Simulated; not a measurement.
# How AlInAs₂ expands on heating

AlInAs₂ in the trigonal space group P3̄m1, a = 3.839 Å and c = 6.418 Å. Computed with PBEsol phonons from the program in the quasi-harmonic approximation.

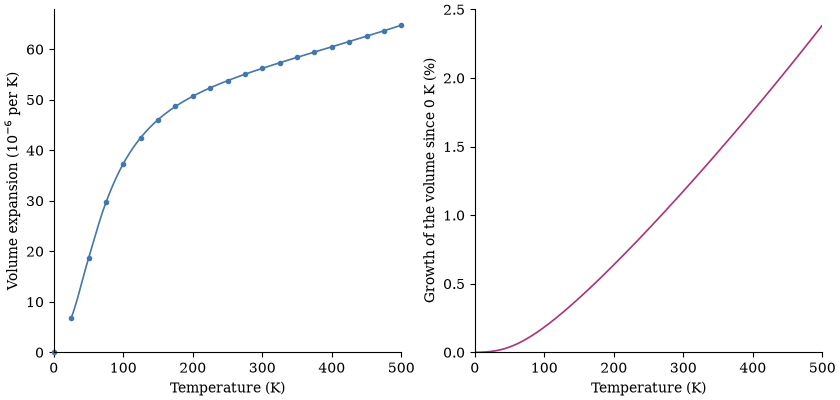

At 300 K the volume grows by 56.2 × 10⁻⁶ per kelvin. From 0 to 500 K the volume grows by 2.38 % in all. These are quasi-harmonic values: phonons at several volumes, no other anharmonic effects.

The structure was drawn up for calculations; no measured crystal of this kind stands behind it.

Run time: 16 min on 4 threads of Arm Neoverse V1, shared host (DFPT phonons, PBEsol, AlInAs2, 4 atoms, k-mesh 12×12×6, cutoff 420 eV, q-mesh 3×3×2).
